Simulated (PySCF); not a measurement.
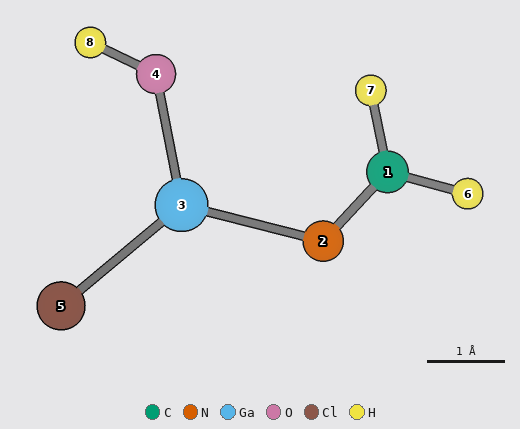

The structure (ball-and-stick view, seen on its broad side; atoms are numbered from 1 in the order of the input). Sticks mark near contacts. Bond lengths as drawn: Cl–Ga 2.09 Å, C–H 1.09 Å, C–N 1.25 Å, Ga–N 1.92 Å, Ga–O 1.76 Å and H–O 0.95 Å.

Excited-state calculation, with input and output: CH3ClGaNO

- system: CH3ClGaNO, SMILES C=[N][Ga]([OH])[Cl]
- method: CIS/cc-pVDZ, RHF (PySCF 2.14.0)

The geometry comes from this level: GFN2-xTB.

Input (run.py):
```python
from pyscf import gto, tdscf

mol = gto.M(
    atom='''
C     -0.594017     2.710869     1.799341
N      0.812847     2.386989    -0.078575
Ga     1.011363    -0.910546    -1.581720
O     -0.935603    -3.195584    -0.147607
Cl     3.273743    -1.936289    -4.657041
H     -0.683325     4.595701     2.629365
H     -1.761092     1.262677     2.701420
H     -1.123915    -4.913817    -0.665184
''',
    verbose=3,
    basis='cc-pvdz',
    max_memory=1860,
    unit='bohr',
)

calc0 = mol.RHF()
calc0.conv_tol = 0.0001
calc0.kernel()

energy = calc0.e_tot
print('Final energy', energy)

td = tdscf.TDA(calc0)
td.nstates = 3
td.kernel()
td.analyze()
roots = td.e * 27.211386
osc = td.oscillator_strength()
print('state   eV      nm      f')
for i, (w, f) in enumerate(zip(roots, osc), 1):
    print('%3d %9.4f %8.1f %9.5f' % (i, w, 1239.842 / w, f))
```

Run on 1 thread of Arm Neoverse V1, 24 GiB of memory available, shared host.

Run as:
```bash
OMP_NUM_THREADS=1 python run.py
```

Output:
```
converged SCF energy = -2551.72972308971
Final energy -2551.7297230897143
Excitation energies (eV)
[4.59080216 6.82454948 7.38073185]

** Singlet excitation energies and oscillator strengths **
state   eV      nm      f
  1    4.5908    270.1   0.00002
  2    6.8245    181.7   0.16592
  3    7.3807    168.0   0.00930
```

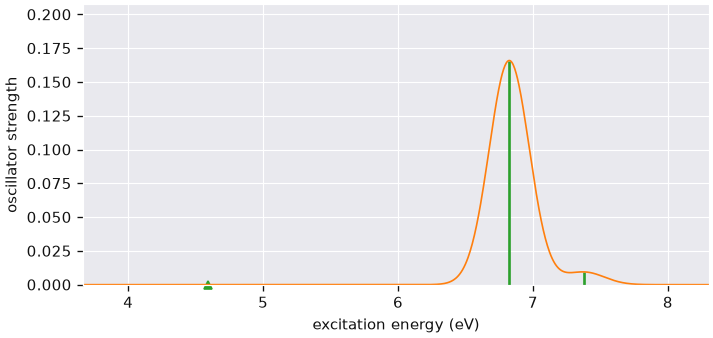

Computed excitations as sticks (degenerate states added up, dark ones marked on the axis), with a Gaussian envelope of 0.35 eV full width at half maximum, scaled to the tallest. Of the 3 states the lowest lies at 4.59 eV (f = 0.000); the strongest line is at 6.82 eV, or 182 nm (f = 0.166).

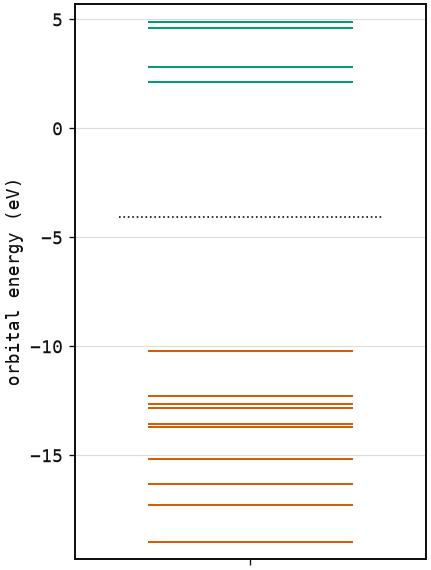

Orbital energies near the frontier (SCF reference); the dotted line parts filled from empty levels, and levels within 0.02 eV of each other stand side by side. Highest filled −10.22 eV, lowest empty 2.13 eV, 12.35 eV apart.

Summary:

| quantity | value |
| --- | --- |
| outcome | converged |
| total energy | −2551.729723 hartree |
| basis functions | 102 |
| HOMO of the SCF reference | −10.22 eV |
| LUMO of the SCF reference | 2.13 eV |
| lowest excitation | 4.59 eV |
| wall time | 20 s |
| peak memory | 0.25 GiB |
